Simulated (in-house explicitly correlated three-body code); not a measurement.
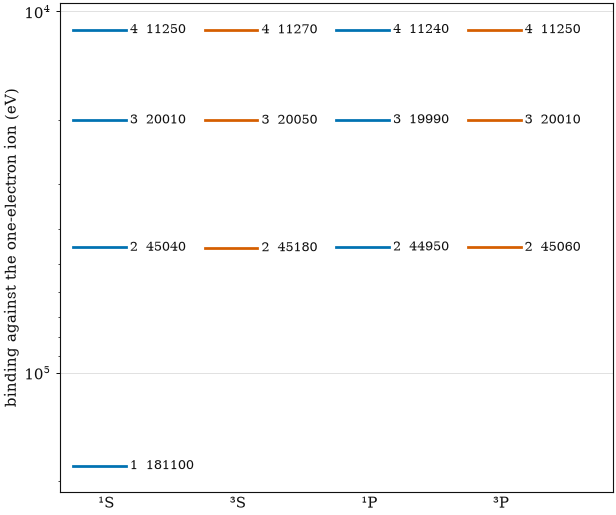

Two electrons around a point charge of unknown size. Computed variationally in 260 exponentially correlated functions with an in-house code, non-relativistic, converged to about 10⁻⁸ of the energy. The plot shows the bound S and P states that converged, by term and principal number n, on a logarithmic scale of binding.

What is the nuclear charge?

Z = 116 (livermorium). The outer electron of the excited states sees a charge of Z − 1, so they are bound by about 13.6 (Z − 1)²/n² eV. The ground state is bound by 181.1 keV. The n = 2 states drawn run, from the deepest, 2 ³S (45.18 keV), 2 ³P (45.06 keV), 2 ¹S (45.04 keV), 2 ¹P (44.95 keV). Exchange puts 2 ³S below 2 ¹S by 136.7 eV and 2 ³P below 2 ¹P by 105.5 eV. Quantum defects n − (Z − 1)/√(2 E(binding)): 2 ³S 0.004, 2 ³P 0.002, 2 ¹S 0.001, 2 ¹P −0.001.

Run time: the run behind this took 24 s on one thread of Intel Xeon 6975P-C (Granite Rapids). The host was shared with other jobs.
